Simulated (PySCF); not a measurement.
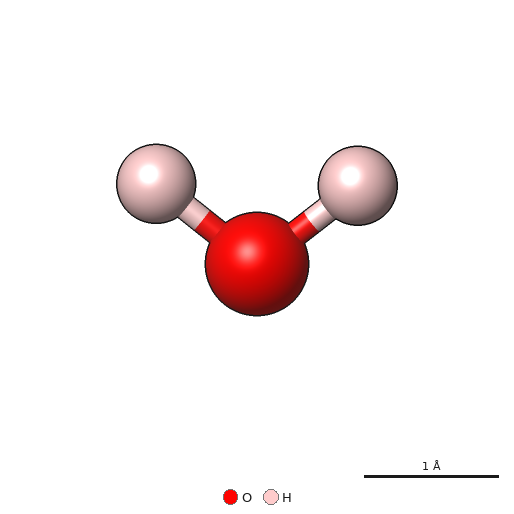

Computed geometry: PBE0-D3(BJ)/def2-SVP optimisation. No frequency run is at hand to confirm it as a minimum.

Which formula does it have?

Answer. H2O, 3 atoms: 2 hydrogen and 1 oxygen.

Write the SMILES.

Answer. O

Count the bonded pairs by element.

Answer. 2 O–H.

Give the symmetry (Schoenflies symbol).

Answer. C2v.

Run time: the PBE0-D3(BJ)/def2-SVP geometry optimisation behind this (3 atoms in its input) took 0.8 s (wall time) on one thread (processor not recorded).
